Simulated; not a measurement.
C2H5F3NTa

Input

```
crystal:
  periodic: [false, false, false]
  atoms:
    - {symbol: Ta, position_ang: [0.485188, 0.035924, -2.160988]}
    - {symbol: N, position_ang: [0.517259, 0.011224, -0.388699]}
    - {symbol: C, position_ang: [0.473023, -0.009269, 1.040646]}
    - {symbol: C, position_ang: [-0.959018, -0.033306, 1.584022]}
    - {symbol: H, position_ang: [1.033760, -0.897944, 1.413237]}
    - {symbol: H, position_ang: [1.013306, 0.881307, 1.438096]}
    - {symbol: H, position_ang: [-0.956721, -0.048694, 2.692832]}
    - {symbol: H, position_ang: [-1.521093, 0.862188, 1.250402]}
    - {symbol: H, position_ang: [-1.500511, -0.931830, 1.225443]}
    - {symbol: F, position_ang: [2.297240, 0.047549, -2.731032]}
    - {symbol: F, position_ang: [-0.444267, 1.615860, -2.659900]}
    - {symbol: F, position_ang: [-0.438156, -1.533011, -2.704070]}
basis:
  gaussian: {orbitals: def2-TZVP, initial_orbitals: start.molden}
hamiltonian: {xc: pbe0, dispersion: d4}
scf: {omitted_lower_state_checks: [starts]}
output: {forces: true, orbitals: {seedname: orbitals}}
```

Command:

```sh
dft run in.yaml --threads 4 --pin off --events-out ev --progress --plain --max-ram 8704MiB
```

Geometry: PBE-D4/def2-SVP; core potentials replace the inner electrons of Ta; not at a stationary point (largest force 1.1 eV/Å).

All numbers below come from RKS PBE0-D4/def2-TZVP.

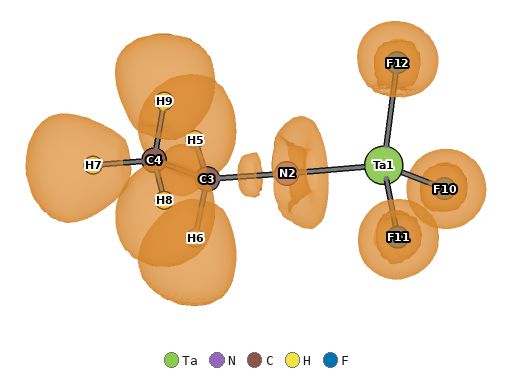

Figure 1. Isosurface of the electron localisation function at 0.8 (orange), seen from one side. Only the valence region is drawn (cores and ρ < 0.01 e/Å³ removed).

Where are the electrons localised?

Answer. The ELF exceeds this value in one region between bonded C–C atoms (shared pairs), one region between bonded C–N atoms (shared pairs), five regions around hydrogen nuclei, three regions wrapped around F (the valence shell of each) and one region wrapped around N (its valence shell). Profiles from the grid: C–N (1.43 Å): the ELF peaks at about 0.90 between the atoms (localised, covalent bonding). C–C (1.53 Å): the ELF peaks at about 0.95 between the atoms (localised, covalent bonding).

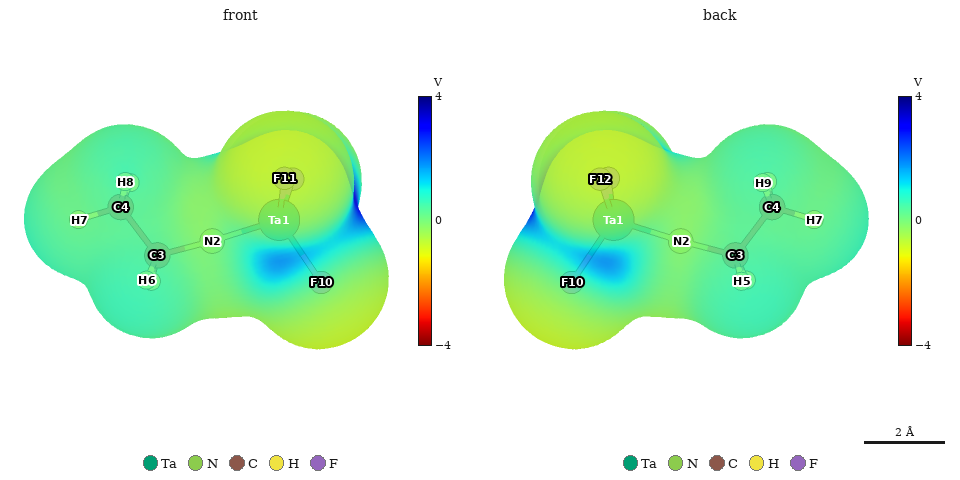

Figure 2. The electrostatic potential painted on the density surface at 0.001 e/bohr³, seen from the front and from behind; red is negative and blue positive.

Which sites attract a positive test charge, and which a negative one?

Answer. A positive charge is drawn to the negative regions and a negative charge to the positive ones. The most negative region (about −0.8 V) lies over F10, F11 and F12, the most positive (about +3.0 V) over Ta1.

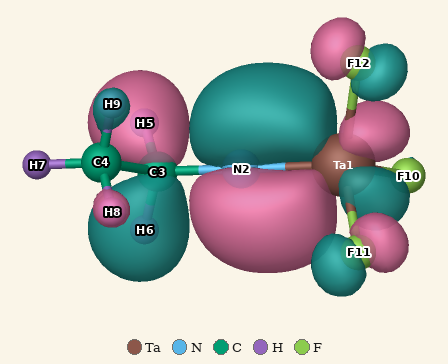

Figure 3. The HOMO at ±0.08 Å⁻³ᐟ² (teal and pink are the two phases), seen from one side.

Describe this orbital and give its energy.

Answer. It lies mainly on N2 (about 45 %), Ta1 (about 25 %) and C3 (about 10 %). Its energy is −7.77 eV.

The PBE0-D4/def2-TZVP single point behind this (12 atoms in its input) needed 7 s on 4 threads of Arm Neoverse V1. The host was shared with other jobs. The program was a development build.
